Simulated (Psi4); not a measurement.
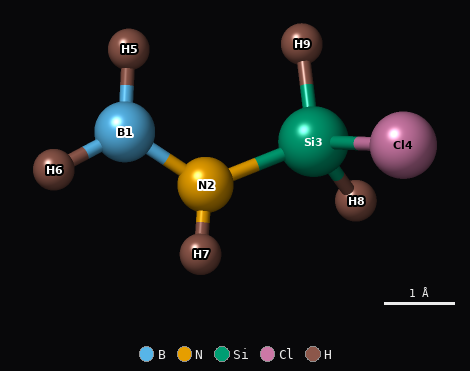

The structure (ball-and-stick view, seen at a tilt; atoms are numbered from 1 in the order of the input). Bond lengths as drawn: B–H 1.20 Å, B–N 1.40 Å, Cl–Si 2.06 Å, H–N 1.01 Å, H–Si 1.47 to 1.48 Å and N–Si 1.73 Å.

**Run report: BSiNH₅Cl, single-point calculation**

The run: single-point calculation of BSiNH₅Cl. Method and program: TPSSh/def2-SVP, RKS (Psi4 1.11).

The geometry comes from this level: PBE0-D4/def2-TZVP.

Input (job.py):
```python
import psi4

psi4.set_memory(1600000000)
psi4.set_num_threads(1)
psi4.set_output_file('output.dat', False)

mol = psi4.geometry("""
0 1
B     -0.106000     1.571500     0.033600
N     -0.041100     0.289600     0.599200
Si    -0.027500    -1.200400    -0.279200
Cl     1.841100    -2.056000    -0.253400
H     -0.168500     1.672300    -1.157500
H     -0.103900     2.533000     0.745600
H      0.022500     0.231000     1.606700
H     -0.934100    -2.175700     0.366100
H     -0.393800    -0.911700    -1.678200
symmetry c1
""")

options = {'basis': 'def2-SVP', 'scf_type': 'df', 'guess': 'sap'}
psi4.set_options(options)

e_tot, wfn = psi4.energy('tpssh', molecule=mol, return_wfn=True)
print(f'tpssh energy: {e_tot:.10f} Eh')
```

Machine: 1 thread of Intel Xeon @ 2.50GHz (Skylake/Cascade Lake), 64 GiB of memory available, shared host.

Command:
```bash
python job.py
```

Log:
```
Psi4 1.11 release

   => Loading Basis Set <=

    Name: DEF2-SVP
    Role: ORBITAL
    Keyword: BASIS

         ---------------------------------------------------------
                                   SCF
                              RKS Reference
                        1 Threads,   1525 MiB Core
         ---------------------------------------------------------

  ==> Geometry <==

    Molecular point group: c1
    Full point group: C1

    Geometry (in Angstrom), charge = 0, multiplicity = 1:

       Center              X                  Y                   Z               Mass
    ------------   -----------------  -----------------  -----------------  -----------------
         B           -0.754181621246     2.461457121381     0.119945838370    11.009305360000
         N           -0.689281621246     1.179557121381     0.685545838370    14.003074004430
         SI          -0.675681621246    -0.310442878619    -0.192854161630    27.976926534650
         CL           1.192918378754    -1.166042878619    -0.167054161630    34.968852682000
         H           -0.816681621246     2.562257121381    -1.071154161630     1.007825032230
         H           -0.752081621246     3.422957121381     0.831945838370     1.007825032230
         H           -0.625681621246     1.120957121381     1.693045838370     1.007825032230
         H           -1.582281621246    -1.285742878619     0.452445838370     1.007825032230
         H           -1.041981621246    -0.021742878619    -1.591854161630     1.007825032230

  Running in c1 symmetry.

  Rotational constants: A =      0.37525  B =      0.07602  C =      0.06943 [cm^-1]
  Rotational constants: A =  11249.82957  B =   2278.89763  C =   2081.37572 [MHz]
  Nuclear repulsion =  197.843952578779664

  Charge       = 0
  Multiplicity = 1
  Electrons    = 48
  Nalpha       = 24
  Nbeta        = 24

  ==> Algorithm <==

  SCF Algorithm Type is DF.
  DIIS enabled.
  MOM disabled.
  Fractional occupation disabled.
  Guess Type is SAP.
  Energy threshold   = 1.00e-06
  Density threshold  = 1.00e-06
  Integral threshold = 1.00e-12

  ==> Primary Basis <==

  Basis Set: DEF2-SVP
    Blend: DEF2-SVP
    Number of shells: 43
    Number of basis functions: 89
    Number of Cartesian functions: 93
    Spherical Harmonics?: true
    Max angular momentum: 2

  ==> DFT Potential <==

   => LibXC <=

    Version 7.1.2

   => Composite Functional: TPSSH <=

    TPSSh Hyb-GGA Exchange-Correlation Functional

    Deriv               =              1
    GGA                 =           TRUE
    Meta                =           TRUE

    Exchange Hybrid     =           TRUE
    MP2 Hybrid          =          FALSE

   => Exchange Functionals <=

    0.9000   Tao, Perdew, Staroverov & Scuseria

   => Exact (HF) Exchange <=

    0.1000               HF

   => Correlation Functionals <=

    1.0000   Tao, Perdew, Staroverov & Scuseria

   => LibXC Density Thresholds  <==

    XC_HYB_MGGA_XC_TPSSH:  1.00E-15

   => Molecular Quadrature <=

    Radial Scheme          =       TREUTLER
    Pruning Scheme         =           NONE
    Nuclear Scheme         =       TREUTLER

    Blocking Scheme        =         OCTREE
    BS radius alpha        =              1
    Pruning alpha          =              1
    Radial Points          =             75
    Spherical Points       =            302
    Total Points           =         193089
    Total Blocks           =           1503
    Max Points             =            256
    Max Functions          =             87
    Weights Tolerance      =       1.00E-15

   => Loading Basis Set <=

    Name: (DEF2-SVP AUX)
    Role: JKFIT
    Keyword: DF_BASIS_SCF

  ==> Integral Setup <==

  DFHelper Memory: AOs need 0.032 GiB; user supplied 0.141 GiB.
  SCF_SUBTYPE=INCORE selected. In-core MEM_DF algorithm will be used.
  Using in-core AOs.

  ==> MemDFJK: Density-Fitted J/K Matrices <==

    J tasked:                   Yes
    K tasked:                   Yes
    wK tasked:                   No
    Memory [MiB]:               144
    Algorithm:                 Core
    Schwarz Cutoff:           1E-12
    Mask sparsity (%):       2.6512
    Fitting Condition:        1E-10

   => Auxiliary Basis Set <=

  Basis Set: (DEF2-SVP AUX)
    Blend: DEF2-UNIVERSAL-JKFIT
    Number of shells: 156
    Number of basis functions: 498
    Number of Cartesian functions: 592
    Spherical Harmonics?: true
    Max angular momentum: 4

  Cached 100.0% of DFT collocation blocks in 0.977 [GiB].

  Minimum eigenvalue in the overlap matrix is 7.6350358659E-03.
  Reciprocal condition number of the overlap matrix is 1.4532767172E-03.
    Using symmetric orthogonalization.

  ==> Pre-Iterations <==

  ==> SAP guess <==

   => Molecular Quadrature <=

    Radial Scheme          =       TREUTLER
    Pruning Scheme         =           NONE
    Nuclear Scheme         =       TREUTLER

    Blocking Scheme        =         OCTREE
    BS radius alpha        =              1
    Pruning alpha          =              1
    Radial Points          =             75
    Spherical Points       =            302
    Total Points           =         193089
    Total Blocks           =           1503
    Max Points             =            256
    Max Functions          =             87
    Weights Tolerance      =       1.00E-15

   -------------------------------------------------------
    Irrep   Nso     Nmo     Nalpha   Nbeta   Ndocc  Nsocc
   -------------------------------------------------------
     A         89      89      24      24      24       0
   -------------------------------------------------------
    Total      89      89      24      24      24       0
   -------------------------------------------------------

  ==> Iterations <==

                           Total Energy        Delta E     RMS |[F,P]|

   @DF-RKS iter   1:  -827.20961481899758   -8.27210e+02   2.70058e-02 ADIIS/DIIS
   @DF-RKS iter   2:  -774.33047995575600    5.28791e+01   7.04001e-02 ADIIS/DIIS
   @DF-RKS iter   3:  -827.75625789885203   -5.34258e+01   2.70106e-02 ADIIS/DIIS
   @DF-RKS iter   4:  -831.78946450731542   -4.03321e+00   9.57583e-03 ADIIS/DIIS
   @DF-RKS iter   5:  -831.94577756859348   -1.56313e-01   7.23886e-03 ADIIS/DIIS
   @DF-RKS iter   6:  -832.14545896810785   -1.99681e-01   1.18940e-03 ADIIS/DIIS
   @DF-RKS iter   7:  -832.15190399856590   -6.44503e-03   3.02163e-04 ADIIS/DIIS
   @DF-RKS iter   8:  -832.15230990450152   -4.05906e-04   1.18104e-04 ADIIS/DIIS
   @DF-RKS iter   9:  -832.15237116343064   -6.12589e-05   3.32116e-05 DIIS
   @DF-RKS iter  10:  -832.15237606500330   -4.90157e-06   1.03361e-05 DIIS
   @DF-RKS iter  11:  -832.15237654147973   -4.76476e-07   1.80377e-06 DIIS
   @DF-RKS iter  12:  -832.15237655614555   -1.46658e-08   2.81140e-07 DIIS
  Energy and wave function converged.

  ==> Post-Iterations <==

   Electrons on quadrature grid:
      Ntotal   =   47.9999741479 ; deviation = -2.585e-05

    Orbital Energies [Eh]
    ---------------------

    Doubly Occupied:

       1A   -101.346589     2A    -66.034170     3A    -14.272080
       4A     -9.374571     5A     -7.127366     6A     -7.121134
       7A     -7.120839     8A     -6.709436     9A     -5.271438
      10A     -3.624908    11A     -3.622377    12A     -3.620768
      13A     -0.853041    14A     -0.801782    15A     -0.542992
      16A     -0.522147    17A     -0.438828    18A     -0.388590
      19A     -0.384453    20A     -0.370381    21A     -0.321717
      22A     -0.312143    23A     -0.301286    24A     -0.300133

    Virtual:

      25A     -0.025496    26A      0.024457    27A      0.033288
      28A      0.063541    29A      0.075759    30A      0.093315
      31A      0.151845    32A      0.171759    33A      0.204721
      34A      0.212372    35A      0.232063    36A      0.288007
      37A      0.297000    38A      0.323284    39A      0.339587
      40A      0.385528    41A      0.429437    42A      0.456431
      43A      0.524890    44A      0.532690    45A      0.582823
      46A      0.621416    47A      0.631327    48A      0.669499
      49A      0.694678    50A      0.727926    51A      0.744238
      52A      0.752927    53A      0.778913    54A      0.793837
      55A      0.843186    56A      0.890127    57A      0.912028
      58A      0.934940    59A      0.953739    60A      0.969941
      61A      0.976514    62A      1.006909    63A      1.017535
      64A      1.073628    65A      1.132118    66A      1.344346
      67A      1.370830    68A      1.428293    69A      1.485071
      70A      1.510249    71A      1.551677    72A      1.656590
      73A      1.663037    74A      1.740272    75A      1.758506
      76A      1.884888    77A      1.908876    78A      1.945764
      79A      2.073837    80A      2.125283    81A      2.192483
      82A      2.224471    83A      2.423467    84A      2.528970
      85A      2.572851    86A      2.660834    87A      2.786844
      88A      2.943283    89A      3.289818

    Final Occupation by Irrep:
              A
    DOCC [    24 ]
    NA   [    24 ]
    NB   [    24 ]

  @DF-RKS Final Energy:  -832.15237655614555

   => Energetics <=

    Nuclear Repulsion Energy =            197.8439525787796640
    One-Electron Energy =               -1540.1712318579814109
    Two-Electron Energy =                 566.2851251059203150
    DFT Exchange-Correlation Energy =     -56.1102223828640803
    Empirical Dispersion Energy =           0.0000000000000000
    VV10 Nonlocal Energy =                  0.0000000000000000
    Total Energy =                       -832.1523765561455548

Computation Completed

Properties will be evaluated at   0.000000,   0.000000,   0.000000 [a0]

Properties computed using the SCF density matrix

 Multipole Moments:

 ------------------------------------------------------------------------------------
     Multipole            Electronic (a.u.)      Nuclear  (a.u.)        Total (a.u.)
 ------------------------------------------------------------------------------------

 L = 1.  Multiply by 2.5417464519 to convert [e a0] to [Debye]
 Dipole X            :          4.4831078           -4.9029281           -0.4198203
 Dipole Y            :         -4.2577198            4.1459492           -0.1117706
 Dipole Z            :          0.0984489            0.3271120            0.4255610
 Magnitude           :                                                    0.6081479

 ------------------------------------------------------------------------------------

	total time  =         21 seconds =       0.35 minutes
```

Standard output:
```
tpssh energy: -832.1523765561 Eh
```

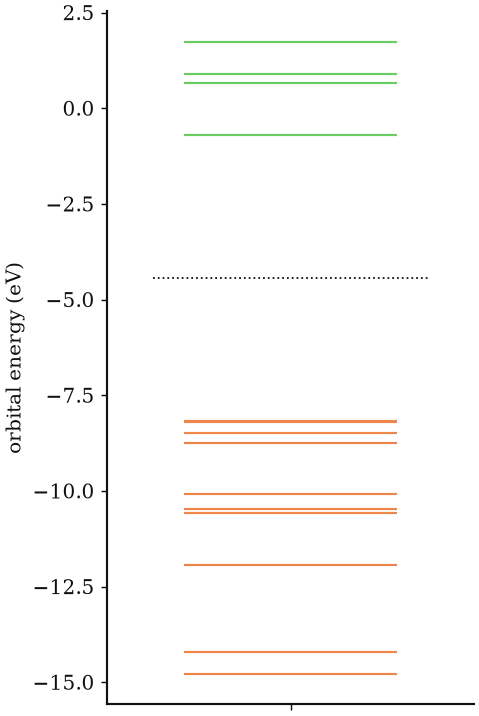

Orbital energies near the frontier; the dotted line parts filled from empty levels, and levels within 0.02 eV of each other stand side by side. Highest filled −8.17 eV, lowest empty −0.69 eV, 7.48 eV apart.

Results in brief:

```tsv
quantity	value
outcome	converged
total energy	−832.152377 hartree
basis functions	89
HOMO	−8.17 eV
LUMO	−0.69 eV
dipole moment	1.55 D
wall time	23 s
peak memory	1.3 GiB
```
